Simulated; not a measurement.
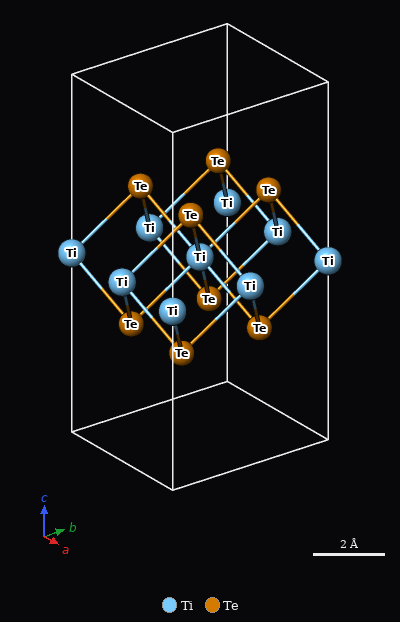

The input geometry (ball-and-stick view of the 2 × 2 repeat of the cell, with the vacuum cut short, seen slightly off an axis). An atom can appear more than once, as a periodic image. Near neighbours in the periodic cell (some may lie outside the picture): Ti has 6 Te at 2.76 Å; Te has 3 Ti at 2.76 Å.

**Single-point calculation, with input and output: TiTe2**

TiTe2 (slab, 3 atoms in the cell), computed with DFT PBE+D3(BJ), scalar-relativistic, plane waves, PAW, no spin polarisation.

It belongs to a series of runs on one base structure; here: clean surface.

### Input file
```yaml
crystal:
  lattice:
    - [3.6812909792, 0.0, 0.0]
    - [-1.8406454896, 3.1880915067, 0.0]
    - [0.0, 0.0, 20.5219728777]
  atoms:
    - { symbol: Ti, position: [0.0, 0.0, 0.5000000049] }
    - { symbol: Te, position: [0.3333333333, 0.6666666667, 0.5858098025] }
    - { symbol: Te, position: [0.6666666667, 0.3333333333, 0.4141901975] }
basis:
  ecutwfc: 420.0
  fft_grid_basis: typed
kpoints:
  mp_grid: { grid: [27, 27, 1] }
hamiltonian:
  xc: pbe
  dispersion: d3bj
  pseudopotentials: { kind: paw }
scf:
  occupations: { method: gaussian, width: 0.05 }
output:
  forces: true
  eigenvalues: true
  band_densities:
    - { e_range: [-2.0, -1.0] }
    - { e_range: [-1.0, -0.5] }
    - { e_range: [-0.5, -0.25] }
    - { e_range: [-0.25, 0.0] }
    - { e_range: [0.0, 0.25] }
    - { e_range: [0.25, 0.5] }
    - { e_range: [0.5, 1.0] }
    - { e_range: [1.0, 1.5] }
  band_residual_tolerance: 1.0e-05
  write_potential: true
  elf: true
  write_density: true
  volumetric_format: npy
efield:
  axis: 3
  dipole_correction: true
  ramp_width: 0.04
checkpoint:
  read: start.run
  write: ck
  compress: false
  write_wavefunctions: false
  write_every: 100000
```

Hardware: 1 thread of Arm Neoverse V1, 112 GiB of memory available, shared host.

Launch command:
```bash
dft run input.yaml --threads 1 --pin off --max-ram 2211MiB --backend cpu --events-out ev --progress --plain --runs-dir out
```

### Output
```
Engine: dft, aarch64-unknown-linux-gnu
Pseudopotentials: kind: paw
Pseudopotential: Ti, paw, valence charge 12, recommended cutoff 420 eV (normal), Ti.paw
Pseudopotential: Te, paw, valence charge 16, recommended cutoff 420 eV (normal), Te.paw
Functional definition: PBE
  parameter kappa = 0.804
  parameter beta = 0.06672455060314922
  exchange = pbe_x(kappa = kappa, mu = beta*pi^2/3)
  correlation = pbe_c(beta = beta)
Crystal: 3 atoms, lattice volume = 240.852 Å³
Basis set: ecut = 420 eV, 4689 PW (Γ), exchange–correlation on 50×50×288 points (8 copies of the dense FFT grid, shifted against one another)
Bands: 27, of which v1, the nominal top of the filled ones, is band 22 counted from 1 (21 counted from 0)
Symmetry: 6 space group operations
k-points: 75 of 729 (time reversal used)
Non-local potential: Ti, projectors of the file, l = 0: 3, l = 1: 2, l = 2: 3, l = 3: 1
Non-local potential: Te, projectors of the file, l = 0: 2, l = 1: 2, l = 2: 2, l = 3: 2
PAW form: soft (Blöchl's): semilocal exchange-correlation on the pseudo side does not see the compensation charge
PAW one-centre angular grid: Ti, 590 points (default); XC on 64 Gauss nodes
PAW one-centre angular grid: Te, 590 points (default); XC on 64 Gauss nodes
Initial density: read from a saved state, or passed on in memory by an earlier SCF of this step, an earlier step, the calling program or the single point that the run made first
Initial wavefunctions: pseudopotential atomic-orbital guess
Functional: x = pbe(κ = 0.804, μ = 0.2195149727645171), c = pbe(β = 0.06672455060314922)
iter 1 solved again at ethr=1.24e-6 eV; its pass at ethr=3.10e-3 eV (dr2=5.44e-4 eV) is discarded
SCF iter   1: F=—  HF=-16462.717648 eV  |F-HF|=—  |Δ(HF+E_count)|=         —  Δρ=3.65e-4  dr2=5.45e-4  ethr=1.24e-6  p=0.000 e·Å  D=9.03e-7 V/Å  ΔV_dip=-0.00 eV  dr2_dipole=1.54e-10  V_vac-E_F(+/−)=4.76/4.76 eV  ⟨swp⟩=3.4  Hψ=15202  notcnv=0
efield: sawtooth ramp at fractional position 0.9800 (handed on by an earlier solve), width 0.0400; the density the first Hamiltonian is built on has a dipole p = 0.000 e·Å; the dipole correction subtracts the counter field D = 9.03e-7 V/Å, which shifts the + side's vacuum level by -0.00 eV against the − side's; the planar-averaged density in the ramp window peaks in size at 6.4e-6 e/Å³
preconditioner: auto → LDOS  [metal: Δε(μ)=0.027 eV  Ē_g=6.261 eV  σ=0.050 eV  W_gap=0.30  n_scr=30 (ndim 8)  ℏωp=9.6 eV  f_vac=0.641  D(μ)=1.91/eV (n_scr^D=6)  β→1.0]
SCF iter   2: F=—  HF=-16462.717609 eV  |F-HF|=—  |Δ(HF+E_count)|=   3.93e-5  Δρ=1.74e-4  dr2=1.82e-4  ethr=1.24e-6  p=-0.000 e·Å  D=-9.35e-7 V/Å  ΔV_dip=0.00 eV  dr2_dipole=6.37e-11  V_vac-E_F(+/−)=4.75/4.75 eV  ⟨swp⟩=2.0  Hψ=2279  notcnv=0
SCF iter   3: F=—  HF=-16462.717608 eV  |F-HF|=—  |Δ(HF+E_count)|=   3.60e-7  Δρ=4.72e-5  dr2=1.50e-5  ethr=4.13e-7  p=0.000 e·Å  D=1.36e-7 V/Å  ΔV_dip=-0.00 eV  dr2_dipole=1.38e-12  V_vac-E_F(+/−)=4.76/4.76 eV  ⟨swp⟩=2.0  Hψ=2336  notcnv=0
SCF iter   4: F=—  HF=-16462.717639 eV  |F-HF|=—  |Δ(HF+E_count)|=   3.06e-5  Δρ=1.72e-5  dr2=8.94e-7  ethr=3.40e-8  p=0.000 e·Å  D=3.00e-8 V/Å  ΔV_dip=-0.00 eV  dr2_dipole=8.97e-14  V_vac-E_F(+/−)=4.75/4.75 eV  ⟨swp⟩=2.0  Hψ=2519  notcnv=0
SCF iter   5: F=-16462.717639 eV  HF=-16462.717639 eV  |F-HF|=9.04e-8  |Δ(HF+E_count)|=   2.20e-7  Δρ=2.94e-6  dr2=1.88e-8  ethr=2.27e-10  p=0.000 e·Å  D=1.59e-8 V/Å  ΔV_dip=-0.00 eV  dr2_dipole=1.80e-16  V_vac-E_F(+/−)=4.76/4.76 eV  ⟨swp⟩=14.4  Hψ=17604  notcnv=0
SCF 1 converged in 5 iterations: F = -16462.717639 eV  dr2 = 1.88e-8
  greatest PAW one-centre occupation: 0.999 electrons in one spin orbital (limit 2), on the Ti atom at site 0 (counted from 0), in its partial waves of l = 0
NSCF: frozen V_eff on 75 k-points
efield: sawtooth ramp at fractional position 0.9800 (kept from the solve that this one continues, or follows in the run), width 0.0400; the density the first Hamiltonian is built on has a dipole p = 0.000 e·Å; the dipole correction subtracts the counter field D = 1.59e-8 V/Å, which shifts the + side's vacuum level by -0.00 eV against the − side's; the planar-averaged density in the ramp window peaks in size at 6.4e-6 e/Å³
WARN: The input density's exchange-correlation potential varies sharply where the density is thin. Do not read a vacuum level from v_tot or v_xc, or from such a field of the output density. On a cell that repeats whose density bears no net charge and no dipole along the vacuum's axis use v_es (v_loc + v_h of the components); under efield.dipole_correction with no amplitude use v_es + v_field, which holds any external_charges[].barrier, or the levels of the report's work_function block, which leave it out; under a non-zero efield.amplitude the vacuum is tilted and has no level; on a cell that repeats and bears such a dipole with no correction it is tilted too, and efield.dipole_correction with no amplitude gives each side of its ramp a level where efield: is served; in a cell that repeats whose density bears a net charge (total_charge, or a fill off its count) it is curved and has none; of a slab under crystal.periodic whose density bears no net charge use v_es, which has a level on each side, short of where the two are joined; of another it falls or rises all the way out and has none; of a slab beside external_charges read slab_vacuum_level instead, which it has where they leave it neutral. The grid or the basis barely resolves most such structure, and the values can differ between equally converged runs; as a rule a tighter scf.convergence.dr2_threshold does not remove it. Where the density itself ripples (under the LDA too) a higher basis.ecutwfc lessens it. The files hold the spikes' plane waves up to the density's cutoff. Files: v_tot and the like, and their columns of v_z.tsv (output.write_potential); v_xc and the like, and their columns of v_comp_z.tsv (output.write_potential_components); where files of the output density stand in their place, no point of their own thin density is over the threshold below, and this is of outcome.potential() and, of a run that writes arrays (npy), the arrays of these names. Measured: with its Gaussian average of σ = 0.25 Å subtracted twice, the exchange-correlation potential is over 0.1 eV at 423 of the grid points where the equally averaged density (valence and model cores) is under 1e-3 e/Å³, and 0.147 eV at the most among them, at an averaged density of 1.9e-7 e/Å³. See output.write_potential in the manual, Limitations
SCF converged after 5 iterations
Free energy (F): -16462.717639 eV
Harris-Foulkes:  -16462.717639 eV  (|F-HF|=9.04e-8)
Internal energy: -16462.715266 eV  (E = F + TS)
E sigma→0 (E₀):  -16462.716452 eV
Entropy (-TS):   -0.002373 eV (-0.791 meV/atom)
Fermi energy:    0.244825 eV
Dipole field:    D = -0.000000 V/Å  (p = -0.000000 e·Å, saw-weighted, corrected)
Work function:   Φ+ = 4.7551 eV   Φ− = 4.7551 eV
Levels:          The Fermi level and band energies are counted from a zero that moves with the ramp; work functions are not
--- Per-component energies (eV) ---
  E_band       = -1106.593143
  E_kinetic    = 633.632818
  E_local      = -30585.572463  (includes V_loc(G=0)·N_el)
  E_nonlocal   = -612.005444
  E_hartree    = 15359.692444
  E_xc         = -346.570048
  E_vxc        = -330.894965  (∫ρ·V_xc dr)
  E_paw        = -10372.550294  (= ΣΔE_a)
  E_vpaw       = -931.127205  (= ΣTr[D̂ρ^β])
  E_aug_tail   = -0.000251  (compensation charges beyond the density's cutoff)
  E_efield     = 0.000000  (sawtooth field / dipole correction)
  E_vefield    = 0.000000  (∫n·V_field dr)
  E_ewald      = 9461.737638
  E_disp       = -1.079666  (pairwise vdW)
  E_smearing   = -0.002373  (= −TS)
  E_closure    = 0.000000  (closes the sum)
  Σ components = -16462.717639   (vs F -16462.717639, Δ=0.00e0)
--- Forces (eV/Å), atoms counted from 1 ---
  atom   1  Ti    -0.00000000    -0.00000000    -0.00000116
  atom   2  Te     0.00000000    -0.00000000    -0.00017705
  atom   3  Te     0.00000000     0.00000000     0.00017824
  max |Σ_I F_I| component: 3.41e-8 eV/Å
--- Band table (eV; the first three rows and the last of 75) ---
  k-point 0: bands = ["-57.1479", "-36.2154", "-36.2154", "-36.2115", "-36.2115", "-36.1630", "-36.1630", "-36.1616", "-36.1616", "-36.1420", "-36.1409", "-33.3938", "-33.3938", "-33.3786", "-11.9653", "-11.1591", "-4.1734", "-1.3965", "-1.1262", "-1.1262", "0.6700", "0.7212", "0.7212", "1.5852", "1.5852", "3.7584", "3.7584"]
  k-point 1: bands = ["-57.1478", "-36.2153", "-36.2152", "-36.2115", "-36.2113", "-36.1631", "-36.1631", "-36.1617", "-36.1616", "-36.1419", "-36.1408", "-33.3946", "-33.3940", "-33.3783", "-11.9489", "-11.1477", "-4.1548", "-1.4916", "-1.1239", "-1.0543", "0.6114", "0.6715", "0.6887", "1.5591", "1.6185", "3.6395", "3.7325"]
  k-point 2: bands = ["-57.1477", "-36.2152", "-36.2147", "-36.2117", "-36.2108", "-36.1634", "-36.1634", "-36.1618", "-36.1615", "-36.1417", "-36.1405", "-33.3970", "-33.3944", "-33.3773", "-11.9000", "-11.1140", "-4.0995", "-1.6735", "-1.1176", "-0.9445", "0.3500", "0.5467", "0.6722", "1.5162", "1.6939", "3.3559", "3.6632"]
  k-point 74: bands = ["-57.1435", "-36.2113", "-36.2050", "-36.2050", "-36.2046", "-36.1677", "-36.1677", "-36.1669", "-36.1636", "-36.1345", "-36.1345", "-33.4336", "-33.4336", "-33.3522", "-9.9636", "-9.9636", "-3.7223", "-3.5166", "-3.5166", "-2.6210", "-1.7713", "-1.7713", "1.4482", "1.4933", "1.4933", "2.7584", "2.7584"]
--- Band densities, each state counted as filled ---
  window                                       electrons  max residual (eV)  cut levels
  e_range: [-2, -1]                             4.024691             3.5e-9           0
  e_range: [-1, -0.5]                           0.691358             3.4e-9           0
  e_range: [-0.5, -0.25]                        0.230453             3.2e-9           0
  e_range: [-0.25, 0]                           0.312757             3.5e-9           0
  e_range: [0, 0.25]                            0.427984             3.2e-6           0
  e_range: [0.25, 0.5]                          0.814815             3.4e-6           0
  e_range: [0.5, 1]                             0.691358             3.4e-6           0
  e_range: [1, 1.5]                             2.540466             2.2e-6           0
```

### File band_densities.tsv
```
# window	n_electrons	max_residual_ev	n_cut_levels
# fermi_ev = 0.244825
# range_zeros_ev = 0.244825
# range_zeros_ev: from where a range's energies are measured, in spin up and in spin down where the run solves two channels
e_range_-2_-1	4.024691	3.478e-9	0
e_range_-1_-0.5	0.691358	3.373e-9	0
e_range_-0.5_-0.25	0.230453	3.242e-9	0
e_range_-0.25_0	0.312757	3.513e-9	0
e_range_0_0.25	0.427984	3.180e-6	0
e_range_0.25_0.5	0.814815	3.375e-6	0
e_range_0.5_1	0.691358	3.385e-6	0
e_range_1_1.5	2.540466	2.198e-6	0
```

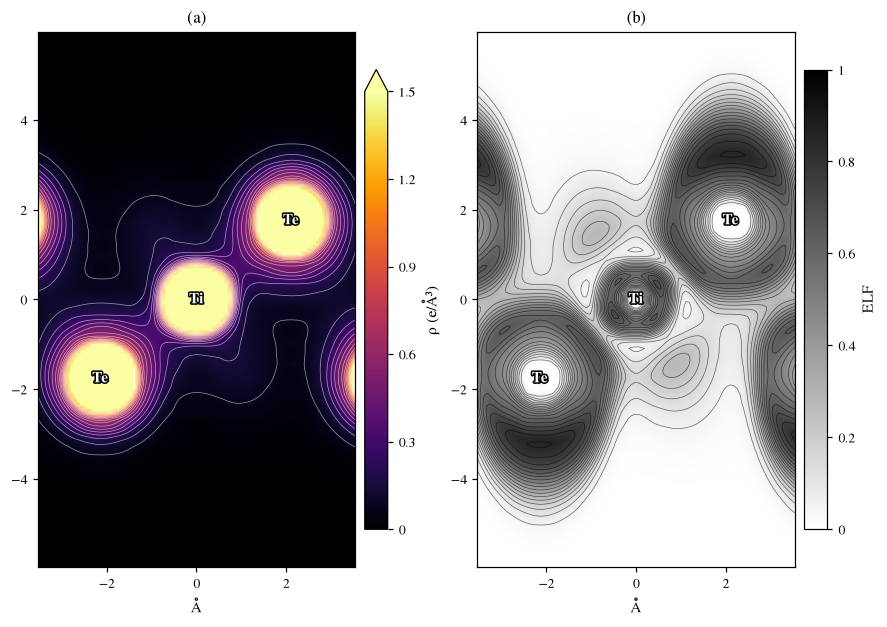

(a) valence pseudo-density; (b) ELF on the (110) plane of the calculation cell, a cut from vacuum to vacuum. The section cuts through Ti and Te sites. Ti–Te (2.76 Å): ρ at the midpoint is about 0.36 e/Å³; the ELF is about 0.60 at the midpoint. The density dies away to nearly zero in the vacuum. The strong features right at Ti lie inside the PAW spheres (semicore, d or f shells) and say nothing about bonding. In a PAW calculation such maps are meaningful between the atoms, not at the nuclei.

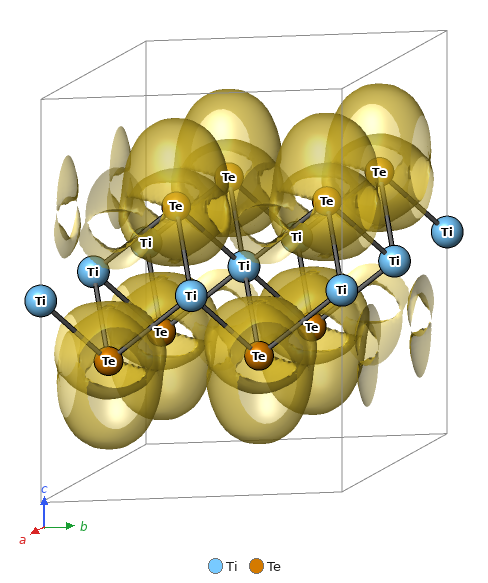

Isosurface of the ELF at 0.6 (yellow), seen slightly off an axis. Core shells and regions of very low density are left out. Sticks mark near contacts. Profiles from the grid: Ti–Te (2.76 Å): the ELF is about 0.60 at the midpoint (a polar contact without a shared pair, in a metal).

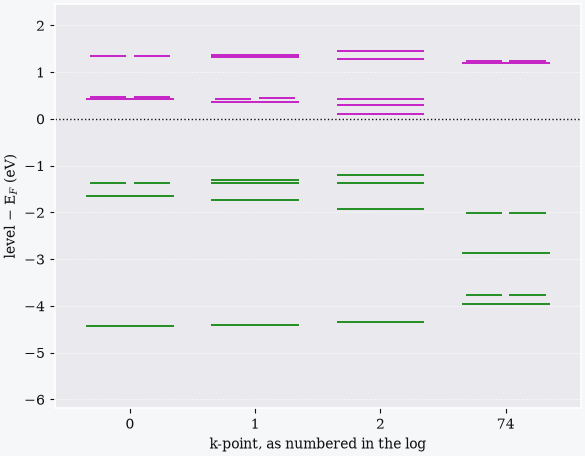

Kohn–Sham levels near the Fermi level (dotted) at the few k-points that the log prints; levels within 0.02 eV of each other stand side by side. The system is metallic on the full mesh.

### Results in brief

```json
{"quantity": "outcome", "value": "converged"}
{"quantity": "electrons treated", "value": "44"}
{"quantity": "free energy", "value": "−16462.7176 eV"}
{"quantity": "work function, top face", "value": "4.76 eV"}
{"quantity": "work function, bottom face", "value": "4.76 eV"}
{"quantity": "Fermi energy", "value": "0.245 eV"}
{"quantity": "gap on the k-point mesh", "value": "none (metallic)"}
{"quantity": "work function (upper face)", "value": "4.76 eV"}
{"quantity": "largest force (length of the vector)", "value": "under 0.001 eV/Å"}
{"quantity": "wall time", "value": "100 s"}
{"quantity": "peak memory", "value": "0.71 GiB"}
```

The program warns: the exchange-correlation potential is rough where the density is thin.
